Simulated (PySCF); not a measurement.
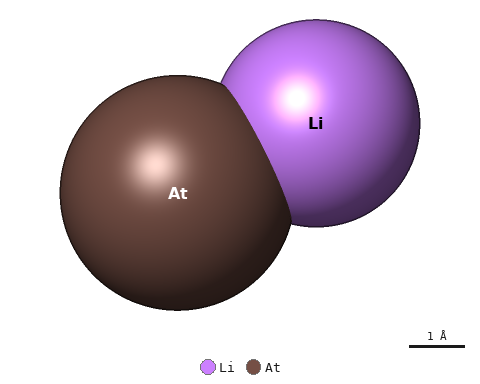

A diatomic species, drawn at its MP2/cc-pVDZ(-PP) (UHF) bond length. State: charge +1, doublet. Singly occupied orbitals: π↑. Program: PySCF 2.14.0; Li cc-pVDZ, At cc-pVDZ-PP with ECP60; scalar-relativistic core potentials.

Give the equilibrium distance, the harmonic wavenumber and the dissociation energy to ground-configuration atoms with CCSD/cc-pVDZ(-PP) (UHF); HF/cc-pVDZ(-PP) (UHF); MP2/cc-pVDZ(-PP) (UHF); r2SCAN/cc-pVDZ(-PP) (UKS).

The species is LiAt(+).

| level | r_e (Å) | ω_e (cm⁻¹) | D_e (eV) |
| --- | --- | --- | --- |
| CCSD/cc-pVDZ(-PP) (UHF) | 2.858 | 285 | 0.77 |
| HF/cc-pVDZ(-PP) (UHF) | 2.876 | 269 | 0.67 |
| MP2/cc-pVDZ(-PP) (UHF) | 2.862 | 281 | 0.75 |
| r2SCAN/cc-pVDZ(-PP) (UKS) | 2.864 | 270 | 0.69 |
